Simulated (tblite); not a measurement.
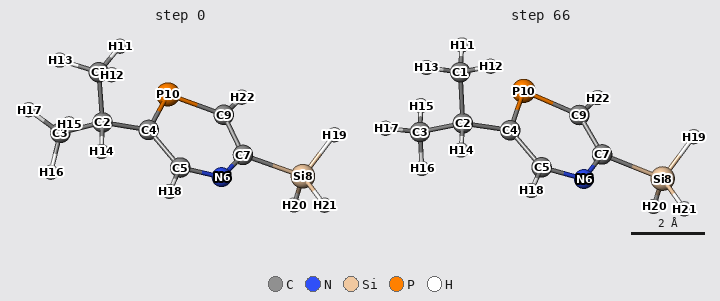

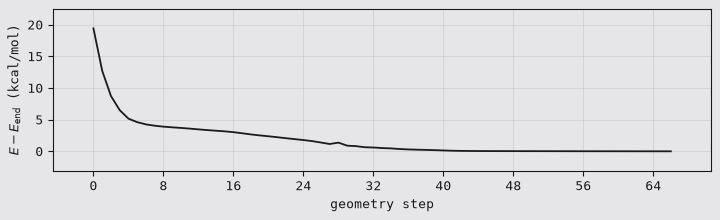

First and last geometry of a relaxation of C₇H₁₂NPSi, with the history of the run. A ball-and-stick model, seen at a tilt.

Theory: GFN2-xTB geometry optimisation, gas phase (tblite 0.8.0). 

> Read the history and describe the run.

It converged. Over 66 geometry steps the energy falls by 19.4 kcal/mol. The largest move after the best rigid fit is that of H12, 0.70 Å. By element the largest moves are H 0.70 Å, C 0.16 Å, P 0.16 Å, Si 0.11 Å, N 0.10 Å. Among the contacts that change: C1–H13 1.126 → 1.088 Å, C3–H17 1.123 → 1.088 Å, C1–C2 1.496 → 1.528 Å, C7–Si8 1.869 → 1.896 Å. Among the angles between lasting bonds that change: C4–P10–C9 111.1° → 99.0°, C7–C9–P10 114.9° → 125.4°, C5–N6–C7 130.4° → 121.5°. Among other motions, torsion angles change about C1–C2 by about 35°, C2–C3 by about 35°.

Timing: the GFN2-xTB geometry optimisation behind this (22 atoms in its input) needed 0.72 s of wall time on one thread of AMD EPYC 9R45, with a peak memory of 0.18 GiB. The host was shared with other jobs, which can slow a run.
